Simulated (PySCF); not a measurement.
# Solver options tried on LiSe

Aim: find out which solver settings change the answer for LiSe.

The runs use PySCF 2.14.0; method and basis as typed in the scripts.

2 further runs of the same task are left out: 2 that didn't finish.

## 1. The starting structure

LiSe: 2 atoms, charge 0, spin multiplicity 2.

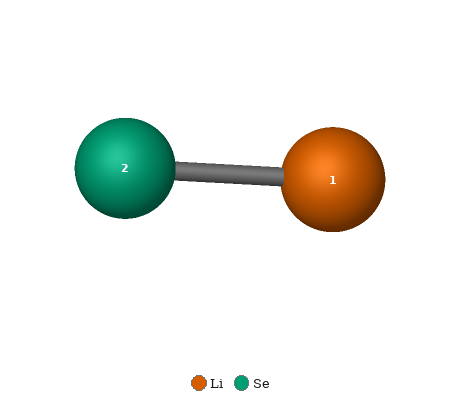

Start geometry, drawn with lithium orange, selenium teal; atoms are numbered from 1 in the order of the file.

## 2. The run that the others are compared with

Input file input.py:

```python
from pyscf import gto, scf

mol = gto.M(
    atom='Li 0 0 0; Se 0 0 2.232',
    basis='sto-3g',
    charge=0,
    spin=1,
    verbose=4,
)
mf = scf.UHF(mol)
mf = mf.density_fit(auxbasis='def2-universal-jkfit')
mf.kernel()
mf.dip_moment()
print('orbital energies (hartree):', [e[max(0, n-3):n+3].round(4) for e, n in zip(mf.mo_energy, mol.nelec)])
```

Started as:

```sh
$ OMP_NUM_THREADS=1 python input.py
```

The log of this run is left out.

In short: E(SCF) = -2380.922641 Eh, 11 cycles, ⟨S²⟩ = 0.764, μ = 4.23 D.

The bond length is a typed value, not an optimised one.

## 3. Second-order solver on

Variant 1 changes second-order solver: off → on.

input.py, as its differences from that of step 2:

```diff
@@ -11,2 +11,3 @@
 mf = mf.density_fit(auxbasis='def2-universal-jkfit')
+mf = mf.newton()
 mf.kernel()
```

Started as:

```sh
$ OMP_NUM_THREADS=1 python input.py
```

Log:

```text
PySCF version 2.14.0

[INPUT] verbose = 4
[INPUT] num. atoms = 2
[INPUT] num. electrons = 37
[INPUT] charge = 0
[INPUT] spin (= nelec alpha-beta = 2S) = 1
[INPUT] symmetry False subgroup None
[INPUT] Mole.unit = angstrom
[INPUT] Symbol           X                Y                Z      unit          X                Y                Z       unit  Magmom
[INPUT]  1 Li     0.000000000000   0.000000000000   0.000000000000 AA    0.000000000000   0.000000000000   0.000000000000 Bohr   0.0
[INPUT]  2 Se     0.000000000000   0.000000000000   2.232000000000 AA    0.000000000000   0.000000000000   4.217868710029 Bohr   0.0

nuclear repulsion = 24.1828295312903
number of shells = 11
number of NR pGTOs = 69
number of NR cGTOs = 23
basis = sto-3g
ecp = {}

******** <class 'pyscf.soscf.newton_ah.SecondOrderDFUHF'> ********
method = SecondOrderDFUHF
initial guess = minao
damping factor = 0
level_shift factor = 0
DIIS = <class 'pyscf.scf.diis.CDIIS'>
diis_start_cycle = 1
diis_space = 8
diis_damp = 0
SCF conv_tol = 1e-09
SCF conv_tol_grad = None
SCF max_cycles = 50
direct_scf = False
number electrons alpha = 19  beta = 18
******** <class 'pyscf.df.df_jk.DFUHF'> Newton solver flags ********
SCF tol = 1e-09
conv_tol_grad = None
max. SCF cycles = 50
direct_scf = False
max_cycle_inner = 12
max_stepsize = 0.05
ah_start_tol = 1e+09
ah_level_shift = 0
ah_conv_tol = 1e-12
ah_lindep = 1e-14
ah_start_cycle = 1
ah_max_cycle = 40
ah_grad_trust_region = 2.5
kf_interval = 4
kf_trust_region = 5
canonicalization = True
Set conv_tol_grad to 3.16228e-05
******** <class 'pyscf.df.df.DF'> ********
auxbasis = def2-universal-jkfit
[... the frontier-level lines of each cycle are left out ...]

Initial guess E= -2380.85164925667  |g|= 0.196869
macro= 0  E= -2380.9222679408  delta_E= -0.0706187  |g|= 0.018727  4 KF 23 JK
macro= 1  E= -2380.92264139988  delta_E= -0.000373459  |g|= 0.00010998  3 KF 11 JK
macro= 2  E= -2380.92264139996  delta_E= -7.63976e-11  |g|= 1.15491e-05  1 KF 3 JK
Canonicalize SCF orbitals
macro X = 3  E=-2380.92264139996  |g|= 1.15491e-05  total 9 KF 41 JK
converged SCF energy = -2380.92264139996  <S^2> = 0.7640541  2S+1 = 2.0140051
Dipole moment(X, Y, Z, Debye): -0.00000, -0.00000, -4.23491
orbital energies (hartree): [array([-0.2952, -0.2715, -0.2431,  0.0809,  0.1786,  0.1899]), array([-0.6051, -0.2381, -0.2027,  0.0806,  0.1044,  0.1878])]
```

It took 0.81 s on 1 thread of Arm Neoverse V2, shared host.

Outcome: E(SCF) = -2380.922641 Eh (no change), 3 macro-iterations, ⟨S²⟩ = 0.764, μ = 4.23 D.

## 4. Cycle limit 200

Variant 2 changes cycle limit: 50 → 200.

input.py, as its differences from that of step 2:

```diff
@@ -11,2 +11,3 @@
 mf = mf.density_fit(auxbasis='def2-universal-jkfit')
+mf.max_cycle = 200
 mf.kernel()
```

Started as:

```sh
$ OMP_NUM_THREADS=1 python input.py
```

Log:

```text
PySCF version 2.14.0

[INPUT] verbose = 4
[INPUT] num. atoms = 2
[INPUT] num. electrons = 37
[INPUT] charge = 0
[INPUT] spin (= nelec alpha-beta = 2S) = 1
[INPUT] symmetry False subgroup None
[INPUT] Mole.unit = angstrom
[INPUT] Symbol           X                Y                Z      unit          X                Y                Z       unit  Magmom
[INPUT]  1 Li     0.000000000000   0.000000000000   0.000000000000 AA    0.000000000000   0.000000000000   0.000000000000 Bohr   0.0
[INPUT]  2 Se     0.000000000000   0.000000000000   2.232000000000 AA    0.000000000000   0.000000000000   4.217868710029 Bohr   0.0

nuclear repulsion = 24.1828295312903
number of shells = 11
number of NR pGTOs = 69
number of NR cGTOs = 23
basis = sto-3g
ecp = {}

******** <class 'pyscf.df.df_jk.DFUHF'> ********
method = DFUHF
initial guess = minao
damping factor = 0
level_shift factor = 0
DIIS = <class 'pyscf.scf.diis.CDIIS'>
diis_start_cycle = 1
diis_space = 8
diis_damp = 0
SCF conv_tol = 1e-09
SCF conv_tol_grad = None
SCF max_cycles = 200
direct_scf = False
number electrons alpha = 19  beta = 18
Set gradient conv threshold to 3.16228e-05
******** <class 'pyscf.df.df.DF'> ********
auxbasis = def2-universal-jkfit
init E= -2377.24213581757
[... the frontier-level lines of each cycle are left out ...]

cycle= 1 E= -2380.85164925667  delta_E= -3.61  |g|= 0.197  |ddm|= 1.34
cycle= 2 E= -2380.92160363178  delta_E= -0.07  |g|= 0.0199  |ddm|= 0.777
cycle= 3 E= -2380.92234262299  delta_E= -0.000739  |g|= 0.00729  |ddm|= 0.0614
cycle= 4 E= -2380.92253056012  delta_E= -0.000188  |g|= 0.00357  |ddm|= 0.0338
cycle= 5 E= -2380.92261428631  delta_E= -8.37e-05  |g|= 0.00166  |ddm|= 0.0296
cycle= 6 E= -2380.92263655425  delta_E= -2.23e-05  |g|= 0.000753  |ddm|= 0.0174
cycle= 7 E= -2380.92264125199  delta_E= -4.7e-06  |g|= 0.000143  |ddm|= 0.0104
cycle= 8 E= -2380.92264138274  delta_E= -1.31e-07  |g|= 5.13e-05  |ddm|= 0.00143
cycle= 9 E= -2380.92264139865  delta_E= -1.59e-08  |g|= 1.39e-05  |ddm|= 0.000483
cycle= 10 E= -2380.9226413998  delta_E= -1.15e-09  |g|= 5.23e-06  |ddm|= 0.000124
cycle= 11 E= -2380.92264139997  delta_E= -1.67e-10  |g|= 9.4e-07  |ddm|= 5.4e-05
Extra cycle  E= -2380.92264139997  delta_E= -1.82e-12  |g|= 5.38e-07  |ddm|= 3.5e-06
converged SCF energy = -2380.92264139997  <S^2> = 0.76405439  2S+1 = 2.0140054
Dipole moment(X, Y, Z, Debye): -0.00000,  0.00000, -4.23487
orbital energies (hartree): [array([-0.2952, -0.2715, -0.2431,  0.0809,  0.1786,  0.1899]), array([-0.6051, -0.2381, -0.2027,  0.0806,  0.1044,  0.1878])]
```

Wall time 0.69 s (1 thread of Arm Neoverse V2, shared host).

Outcome: E(SCF) = -2380.922641 Eh (no change), 11 cycles, ⟨S²⟩ = 0.764, μ = 4.23 D.

## 5. Level shift 0.5 hartree

Variant 3 changes level shift: none → 0.5 hartree.

input.py, as its differences from that of step 2:

```diff
@@ -11,2 +11,3 @@
 mf = mf.density_fit(auxbasis='def2-universal-jkfit')
+mf.level_shift = 0.5
 mf.kernel()
```

Started as:

```sh
$ OMP_NUM_THREADS=1 python input.py
```

Log:

```text
PySCF version 2.14.0

[INPUT] verbose = 4
[INPUT] num. atoms = 2
[INPUT] num. electrons = 37
[INPUT] charge = 0
[INPUT] spin (= nelec alpha-beta = 2S) = 1
[INPUT] symmetry False subgroup None
[INPUT] Mole.unit = angstrom
[INPUT] Symbol           X                Y                Z      unit          X                Y                Z       unit  Magmom
[INPUT]  1 Li     0.000000000000   0.000000000000   0.000000000000 AA    0.000000000000   0.000000000000   0.000000000000 Bohr   0.0
[INPUT]  2 Se     0.000000000000   0.000000000000   2.232000000000 AA    0.000000000000   0.000000000000   4.217868710029 Bohr   0.0

nuclear repulsion = 24.1828295312903
number of shells = 11
number of NR pGTOs = 69
number of NR cGTOs = 23
basis = sto-3g
ecp = {}

******** <class 'pyscf.df.df_jk.DFUHF'> ********
method = DFUHF
initial guess = minao
damping factor = 0
level_shift factor = 0.5
DIIS = <class 'pyscf.scf.diis.CDIIS'>
diis_start_cycle = 1
diis_space = 8
diis_damp = 0
SCF conv_tol = 1e-09
SCF conv_tol_grad = None
SCF max_cycles = 50
direct_scf = False
number electrons alpha = 19  beta = 18
Set gradient conv threshold to 3.16228e-05
******** <class 'pyscf.df.df.DF'> ********
auxbasis = def2-universal-jkfit
init E= -2377.24213581757
[... the frontier-level lines of each cycle are left out ...]

cycle= 1 E= -2380.86108393213  delta_E= -3.62  |g|= 0.19  |ddm|= 1.33
cycle= 2 E= -2380.90353185864  delta_E= -0.0424  |g|= 0.0924  |ddm|= 0.339
cycle= 3 E= -2380.91680803434  delta_E= -0.0133  |g|= 0.047  |ddm|= 0.188
cycle= 4 E= -2380.92043431145  delta_E= -0.00363  |g|= 0.0254  |ddm|= 0.0913
cycle= 5 E= -2380.92173829019  delta_E= -0.0013  |g|= 0.0145  |ddm|= 0.0558
cycle= 6 E= -2380.92228997719  delta_E= -0.000552  |g|= 0.00853  |ddm|= 0.0431
cycle= 7 E= -2380.92250714718  delta_E= -0.000217  |g|= 0.00505  |ddm|= 0.0296
cycle= 8 E= -2380.92259013577  delta_E= -8.3e-05  |g|= 0.00312  |ddm|= 0.0195
cycle= 9 E= -2380.92262550566  delta_E= -3.54e-05  |g|= 0.00178  |ddm|= 0.0143
cycle= 10 E= -2380.92263640237  delta_E= -1.09e-05  |g|= 0.00105  |ddm|= 0.00807
cycle= 11 E= -2380.92263982778  delta_E= -3.43e-06  |g|= 0.000608  |ddm|= 0.00435
cycle= 12 E= -2380.92264088672  delta_E= -1.06e-06  |g|= 0.000339  |ddm|= 0.00212
cycle= 13 E= -2380.92264121985  delta_E= -3.33e-07  |g|= 0.000197  |ddm|= 0.00115
cycle= 14 E= -2380.92264133798  delta_E= -1.18e-07  |g|= 0.000113  |ddm|= 0.000686
cycle= 15 E= -2380.92264137769  delta_E= -3.97e-08  |g|= 6.61e-05  |ddm|= 0.00039
cycle= 16 E= -2380.9226413921  delta_E= -1.44e-08  |g|= 3.81e-05  |ddm|= 0.000232
cycle= 17 E= -2380.92264139711  delta_E= -5.01e-09  |g|= 2.25e-05  |ddm|= 0.000135
cycle= 18 E= -2380.92264139894  delta_E= -1.84e-09  |g|= 1.32e-05  |ddm|= 8.23e-05
cycle= 19 E= -2380.92264139959  delta_E= -6.47e-10  |g|= 7.8e-06  |ddm|= 4.86e-05
Extra cycle  E= -2380.92264139985  delta_E= -2.59e-10  |g|= 4.12e-06  |ddm|= 3.38e-05
converged SCF energy = -2380.92264139985  <S^2> = 0.76405174  2S+1 = 2.0140027
Dipole moment(X, Y, Z, Debye):  0.00000,  0.00000, -4.23485
orbital energies (hartree): [array([-0.2952, -0.2715, -0.2431,  0.0809,  0.1786,  0.1899]), array([-0.6051, -0.2381, -0.2027,  0.0806,  0.1044,  0.1878])]
```

Run time: 0.58 s. Hardware: 1 thread of Arm Neoverse V2, shared host.

Outcome: E(SCF) = -2380.922641 Eh (no change), 19 cycles, ⟨S²⟩ = 0.764, μ = 4.23 D.

## 6. Smearing width 0.001 hartree

Variant 4 changes smearing width: none → 0.001 hartree.

input.py, as its differences from that of step 2:

```diff
@@ -11,2 +11,3 @@
 mf = mf.density_fit(auxbasis='def2-universal-jkfit')
+mf = scf.addons.smearing_(mf, sigma=0.001, method='fermi')
 mf.kernel()
```

Started as:

```sh
$ OMP_NUM_THREADS=1 python input.py
```

Log:

```text
PySCF version 2.14.0

[INPUT] verbose = 4
[INPUT] num. atoms = 2
[INPUT] num. electrons = 37
[INPUT] charge = 0
[INPUT] spin (= nelec alpha-beta = 2S) = 1
[INPUT] symmetry False subgroup None
[INPUT] Mole.unit = angstrom
[INPUT] Symbol           X                Y                Z      unit          X                Y                Z       unit  Magmom
[INPUT]  1 Li     0.000000000000   0.000000000000   0.000000000000 AA    0.000000000000   0.000000000000   0.000000000000 Bohr   0.0
[INPUT]  2 Se     0.000000000000   0.000000000000   2.232000000000 AA    0.000000000000   0.000000000000   4.217868710029 Bohr   0.0

nuclear repulsion = 24.1828295312903
number of shells = 11
number of NR pGTOs = 69
number of NR cGTOs = 23
basis = sto-3g
ecp = {}

******** <class 'pyscf.scf.smearing.SmearingDFUHF'> ********
method = SmearingDFUHF
initial guess = minao
damping factor = 0
level_shift factor = 0
DIIS = <class 'pyscf.scf.diis.CDIIS'>
diis_start_cycle = 1
diis_space = 8
diis_damp = 0
SCF conv_tol = 1e-09
SCF conv_tol_grad = None
SCF max_cycles = 50
direct_scf = False
number electrons alpha = 19  beta = 18
Set gradient conv threshold to 3.16228e-05
******** <class 'pyscf.df.df.DF'> ********
auxbasis = def2-universal-jkfit
init E= -2377.24213581757
    sigma = 0.001  Optimized mu = -0.498649158112  entropy = 2.24934057848
    Total E(T) = -2380.69502872412  Free energy = -2380.6972780647  E0 = -2380.69615339441
cycle= 1 E= -2380.69502872412  delta_E= -3.45  |g|= 0.325  |ddm|= 0.953
    sigma = 0.001  Optimized mu = -0.0693296541707  entropy = 2.24934057848
    Total E(T) = -2380.77002857803  Free energy = -2380.7722779186  E0 = -2380.77115324831
cycle= 2 E= -2380.77002857803  delta_E= -0.075  |g|= 0.112  |ddm|= 0.901
    sigma = 0.001  Optimized mu = -0.155826130869  entropy = 2.24934057848
    Total E(T) = -2380.77885764642  Free energy = -2380.781106987  E0 = -2380.77998231671
cycle= 3 E= -2380.77885764642  delta_E= -0.00883  |g|= 0.0146  |ddm|= 0.221
    sigma = 0.001  Optimized mu = -0.157295006677  entropy = 2.24934057848
    Total E(T) = -2380.77907140656  Free energy = -2380.78132074714  E0 = -2380.78019607685
cycle= 4 E= -2380.77907140656  delta_E= -0.000214  |g|= 0.00191  |ddm|= 0.0377
    sigma = 0.001  Optimized mu = -0.155969431554  entropy = 2.24934057791
    Total E(T) = -2380.77907933835  Free energy = -2380.78132867893  E0 = -2380.78020400864
cycle= 5 E= -2380.77907933835  delta_E= -7.93e-06  |g|= 0.000429  |ddm|= 0.00687
    sigma = 0.001  Optimized mu = -0.155658340139  entropy = 2.24933662238
    Total E(T) = -2380.77908006403  Free energy = -2380.78132940065  E0 = -2380.78020473234
cycle= 6 E= -2380.77908006403  delta_E= -7.26e-07  |g|= 7.51e-05  |ddm|= 0.00271
    sigma = 0.001  Optimized mu = -0.155666520905  entropy = 2.23705287217
    Total E(T) = -2380.77975913207  Free energy = -2380.78199618494  E0 = -2380.78087765851
cycle= 7 E= -2380.77975913207  delta_E= -0.000679  |g|= 0.00361  |ddm|= 0.0669
    sigma = 0.001  Optimized mu = -0.155679050076  entropy = 2.24933893461
    Total E(T) = -2380.77907993855  Free energy = -2380.78132927748  E0 = -2380.78020460801
cycle= 8 E= -2380.77907993855  delta_E= 0.000679  |g|= 4.32e-05  |ddm|= 0.0673
    sigma = 0.001  Optimized mu = -0.155670666606  entropy = 2.24934054563
    Total E(T) = -2380.77907984985  Free energy = -2380.78132919039  E0 = -2380.78020452012
cycle= 9 E= -2380.77907984985  delta_E= 8.87e-08  |g|= 6.4e-06  |ddm|= 0.000682
    sigma = 0.001  Optimized mu = -0.155672501771  entropy = 2.24934057826
    Total E(T) = -2380.77907984805  Free energy = -2380.78132918863  E0 = -2380.78020451834
cycle= 10 E= -2380.77907984805  delta_E= 1.79e-09  |g|= 4.9e-07  |ddm|= 0.000103
    sigma = 0.001  Optimized mu = -0.155672499272  entropy = 2.24934057847
    Total E(T) = -2380.77907984804  Free energy = -2380.78132918862  E0 = -2380.78020451833
cycle= 11 E= -2380.77907984804  delta_E= 1.09e-11  |g|= 8.2e-08  |ddm|= 1.05e-05
    sigma = 0.001  Optimized mu = -0.155672496032  entropy = 2.24934055898
    Total E(T) = -2380.77907984912  Free energy = -2380.78132918968  E0 = -2380.7802045194
Extra cycle  E= -2380.77907984912  delta_E= -1.08e-09  |g|= 4.56e-06  |ddm|= 8.43e-05
converged SCF energy = -2380.77907984912  <S^2> = 0  2S+1 = 1
Dipole moment(X, Y, Z, Debye): -0.00000, -0.00000, -3.59936
orbital energies (hartree): [array([-0.2651, -0.1568, -0.1568,  0.0864,  0.1948,  0.1948]), array([-0.6696, -0.2651, -0.1568, -0.1568,  0.0864,  0.1948])]
```

Run time: 0.59 s. Hardware: 1 thread of Arm Neoverse V2, shared host.

Outcome: E(SCF) = -2380.779080 Eh (+3.9065 eV from the base), 11 cycles, μ = 3.60 D.

Smearing with one chemical potential does not keep the typed spin. The energy is that at the smeared occupations, without the entropy term. Smearing with one chemical potential need not keep the typed spin, and ⟨S²⟩ has no meaning at fractional occupations.

## 7. All runs together

| run | E(SCF) (hartree) | from base (eV) | cycles | gap, α spin (eV) | SCF dipole (D) |
| --- | --- | --- | --- | --- | --- |
| base | -2380.922641 | 0 | 11 | 8.82 | 4.23 |
| second-order solver on | -2380.922641 | 0.0000 | 3 macro | 8.82 | 4.23 |
| cycle limit 200 | -2380.922641 | 0.0000 | 11 | 8.82 | 4.23 |
| level shift 0.5 hartree | -2380.922641 | 0.0000 | 19 | 8.82 | 4.23 |
| smearing width 0.001 hartree | -2380.779080 | +3.9065 | 11 | n/a | 3.60 |

Wall time on 1 thread of Arm Neoverse V2, shared host, start-up included: base 0.59 s; second-order solver on 0.81 s; cycle limit 200 0.69 s; level shift 0.5 hartree 0.58 s; smearing width 0.001 hartree 0.59 s.

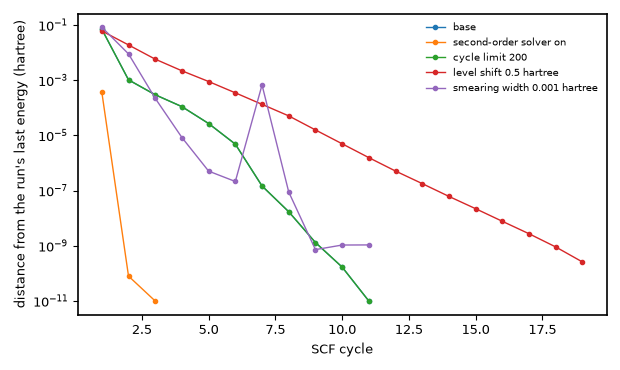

How each run approaches its own final energy.

With second-order solver on or cycle limit 200 or level shift 0.5 hartree the SCF ends at the base energy. The base needs 11 cycles and the run with level shift 0.5 hartree needs 19.
